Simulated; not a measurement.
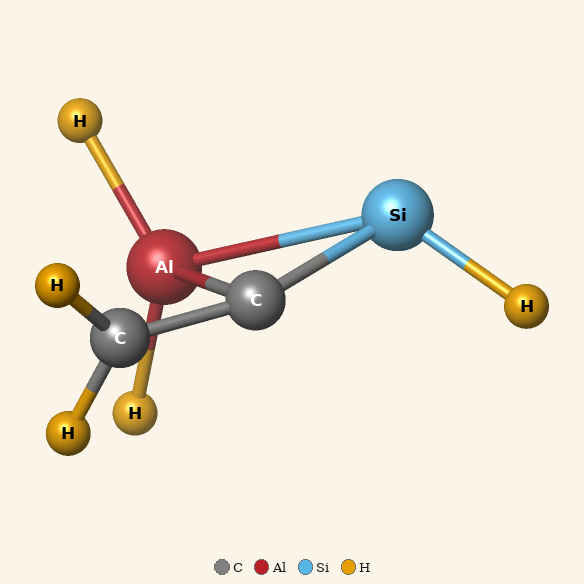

The computed structure is the end point of a PBE-D4/def2-SVP optimisation. No frequency run is at hand to confirm it as a minimum. Properties computed with RKS PBE-D4/def2-SVP.

Q: Estimate the dipole moment.

A: 1.13 D.

Q: Estimate the dispersion correction.

A: −21.3 kJ/mol.

Time and hardware: the run behind this (9 atoms in its input) took 41 s on 2 threads of Arm Neoverse V1. The host was shared with other jobs. The program was a development build.
